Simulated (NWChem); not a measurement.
# GW calculation of MoH$_{4}$ (part 1 of 4)

MoH$_{4}$, computed with G0W0 (HCTH/407)/6-31G**/LANL2DZ, RKS, core potentials lanl2dz ecp (NWChem 7.3.0).

The geometry comes from this level: GFN2-xTB.

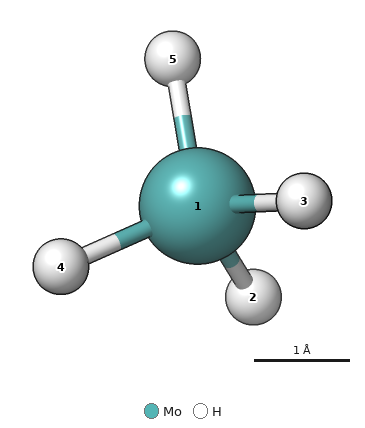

Figure 1. The input geometry (ball-and-stick view, seen at a tilt; atoms are numbered from 1 in the order of the input). Sticks mark near contacts.

## Input file
```
start sp
memory 2200 mb
charge 0
geometry noautoz
  Mo   -0.001240    0.001980   -0.001290
  H     0.011010   -0.018680    1.672620
  H     1.573510    0.008210   -0.566310
  H    -0.797410    1.371560   -0.539310
  H    -0.785860   -1.363070   -0.565700
end
basis cartesian
  * library 6-31G** except Mo
  Mo library "lanl2dz ecp"
end
ecp
  Mo library "lanl2dz ecp"
end
basis "ri basis" spherical bse
  * library def2-universal-JKFIT
end
dft
  xc hcth407
  grid medium
  direct
  maxiter 150
end
gw
  method cdgw
  states alpha occ 3 vir 3
end
task dft gw
```

Hardware: 1 thread of INTEL XEON PLATINUM @ 2.10GHz (Emerald Rapids), 24 GiB of memory available, shared host.

Launch command:
```bash
nwchem sp.nw > sp.out
```

## Log
```
Northwest Computational Chemistry Package (NWChem) 7.3.0
             --------------------------------------------------------

           Job information
           ---------------

    nwchem branch   = 7.3.0
    use scalapack   = T
    input           = sp.nw
    prefix          = sp.
    data base       = ./sp.db
    status          = startup
    nproc           =        1

           Memory information
           ------------------

    heap     =     72089600 doubles =      550.0 Mbytes
    stack    =     72089597 doubles =      550.0 Mbytes
    global   =    144179200 doubles =     1100.0 Mbytes (distinct from heap & stack)
    total    =    288358397 doubles =     2200.0 Mbytes
    verify   = yes
    hardfail = no

           Directory information
           ---------------------

  0 permanent = .
  0 scratch   = .

                                NWChem Input Module
                                -------------------

 Scaling coordinates for geometry "geometry" by  1.889725989
 (inverse scale =  0.529177249)

 C1  symmetry detected

                             Geometry "geometry" -> ""
                             -------------------------

 Output coordinates in angstroms (scale by  1.889725989 to convert to a.u.)

  No.       Tag          Charge          X              Y              Z
 ---- ---------------- ---------- -------------- -------------- --------------
    1 Mo                  42.0000    -0.00006633    -0.00028220    -0.00001521
    2 H                    1.0000     1.58912472     0.46788263     0.24049488
    3 H                    1.0000    -0.95274783     0.62502957     1.22493668
    4 H                    1.0000    -0.09972359    -1.67034985     0.00661947
    5 H                    1.0000    -0.53386765     0.58928993    -1.47141235

      Atomic Mass
      -----------

      Mo                97.905500
      H                  1.007825

 Effective nuclear repulsion energy (a.u.)      54.2949989744

            Nuclear Dipole moment (a.u.)
            ----------------------------
        X                 Y               Z
 ---------------- ---------------- ----------------
    -0.0000000000     0.0000000000     0.0000000000

            XYZ format geometry
            -------------------
     5
 geometry
 Mo                   -0.00006633    -0.00028220    -0.00001521
 H                     1.58912472     0.46788263     0.24049488
 H                    -0.95274783     0.62502957     1.22493668
 H                    -0.09972359    -1.67034985     0.00661947
 H                    -0.53386765     0.58928993    -1.47141235

 ==============================================================================
                                internuclear distances
 ------------------------------------------------------------------------------
       center one      |      center two      | atomic units |  angstroms
 ------------------------------------------------------------------------------
    2 H                |   1 Mo               |     3.16356  |     1.67408
    3 H                |   1 Mo               |     3.16162  |     1.67306
    4 H                |   1 Mo               |     3.16161  |     1.67305
    5 H                |   1 Mo               |     3.16073  |     1.67259
 ------------------------------------------------------------------------------
                         number of included internuclear distances:          4
 ==============================================================================

 ==============================================================================
                                 internuclear angles
 ------------------------------------------------------------------------------
        center 1       |       center 2       |       center 3       |  degrees
 ------------------------------------------------------------------------------
    2 H                |   1 Mo               |   3 H                |   109.32
    2 H                |   1 Mo               |   4 H                |   109.58
    2 H                |   1 Mo               |   5 H                |   109.32
    3 H                |   1 Mo               |   4 H                |   109.65
    3 H                |   1 Mo               |   5 H                |   109.31
    4 H                |   1 Mo               |   5 H                |   109.65
 ------------------------------------------------------------------------------
                            number of included internuclear angles:          6
 ==============================================================================

 **** WARNING Zero Coefficient **** on atom "              Mo"
 angular momentum value: 0  standard basis set name: "lanl2dz ecp"
 input line that generated warning:
   745:       0.1681000              0.0000000              1.0064786

 Summary of "ao basis" -> "" (cartesian)
 ------------------------------------------------------------------------------
       Tag                 Description            Shells   Functions and Types
 ---------------- ------------------------------  ------  ---------------------
 Mo                       lanl2dz ecp                8       24   3s3p2d
 *                          6-31G**                all atoms except Mo

                 ECP       "ecp basis" -> "" (cartesian)
                -----
  [basis functions not shown]

 Summary of "ri basis" -> "" (spherical)
 ------------------------------------------------------------------------------
       Tag                 Description            Shells   Functions and Types
 ---------------- ------------------------------  ------  ---------------------
 *                    def2-universal-JKFIT            on all atoms

                                 NWChem GW Module
                                 ----------------

                                 NWChem DFT Module
                                 -----------------

                      Basis "ao basis" -> "ao basis" (cartesian)
                      -----
  [basis functions not shown]

 Summary of "ao basis" -> "ao basis" (cartesian)
 ------------------------------------------------------------------------------
       Tag                 Description            Shells   Functions and Types
 ---------------- ------------------------------  ------  ---------------------
 Mo                       lanl2dz ecp                8       24   3s3p2d
 H                          6-31G**                  3        5   2s1p

 Summary of "ao basis" -> "ao basis" (cartesian)
 ------------------------------------------------------------------------------
       Tag                 Description            Shells   Functions and Types
 ---------------- ------------------------------  ------  ---------------------
 Mo                       lanl2dz ecp                8       24   3s3p2d
 H                          6-31G**                  3        5   2s1p

  Caching 1-el integrals

            General Information
            -------------------
          SCF calculation type: DFT
          Wavefunction type:  closed shell.
          No. of atoms     :     5
          No. of electrons :    18
           Alpha electrons :     9
            Beta electrons :     9
          Charge           :     0
          Spin multiplicity:     1
          Use of symmetry is: off; symmetry adaption is: off
          Maximum number of iterations: 150
          This is a Direct SCF calculation.
          AO basis - number of functions:    44
                     number of shells:    20
          Convergence on energy requested:  1.00D-06
          Convergence on density requested:  1.00D-05
          Convergence on gradient requested:  5.00D-04

              XC Information
              --------------
                      HCTH407 Method XC Functional
                      HCTH407  Exchange Functional  1.000
                   HCTH407  Correlation Functional  1.000

             Grid Information
             ----------------
          Grid used for XC integration:  medium
          Radial quadrature: Mura-Knowles
          Angular quadrature: Lebedev.
          Tag              B.-S. Rad. Rad. Pts. Rad. Cut. Ang. Pts.
          ---              ---------- --------- --------- ---------
          Mo                  1.45      123          11.0       590
          H                   0.35       45           8.0       434
          Grid pruning is: on
          Number of quadrature shells:   303
          Spatial weights used:  Erf1

          Convergence Information
          -----------------------
          Convergence aids based upon iterative change in
          total energy or number of iterations.
          Levelshifting, if invoked, occurs when the
          HOMO/LUMO gap drops below (HL_TOL):  1.00D-02
          DIIS, if invoked, will attempt to extrapolate
          using up to (NFOCK): 10 stored Fock matrices.

                    Damping( 0%)  Levelshifting(0.5)       DIIS
                  --------------- ------------------- ---------------
          dE  on:    start            ASAP                start
          dE off:    2 iters        150 iters           150 iters

      Screening Tolerance Information
      -------------------------------
          Density screening/tol_rho:  1.00D-10
          AO Gaussian exp screening on grid/accAOfunc:  14
          CD Gaussian exp screening on grid/accCDfunc:  20
          XC Gaussian exp screening on grid/accXCfunc:  20
          Schwarz screening/accCoul:  1.00D-08

      Superposition of Atomic Density Guess
      -------------------------------------

 Sum of atomic energies:         -81.73622730

      Non-variational initial energy
      ------------------------------

 Total energy =     -68.309540
 1-e energy   =    -153.153871
 2-e energy   =      65.971301
 HOMO         =      -0.168728
 LUMO         =      -0.168707

   Time after variat. SCF:      0.1
   Time prior to 1st pass:      0.1

 Grid_pts file          = ./sp.gridpts.0
 Record size in doubles =  12289        No. of grid_pts per rec  =   3070
 Max. records in memory =     66        Max. recs in file   = *********

           Memory utilization after 1st SCF pass:
           Heap Space remaining (MW):       37.72            37716704
          Stack Space remaining (MW):       72.09            72089220
```

The NWChem run behind this (5 atoms in its input) took 17 s on one thread of Intel Xeon Platinum 8581C (Emerald Rapids). The machine was shared, so the time is rough.
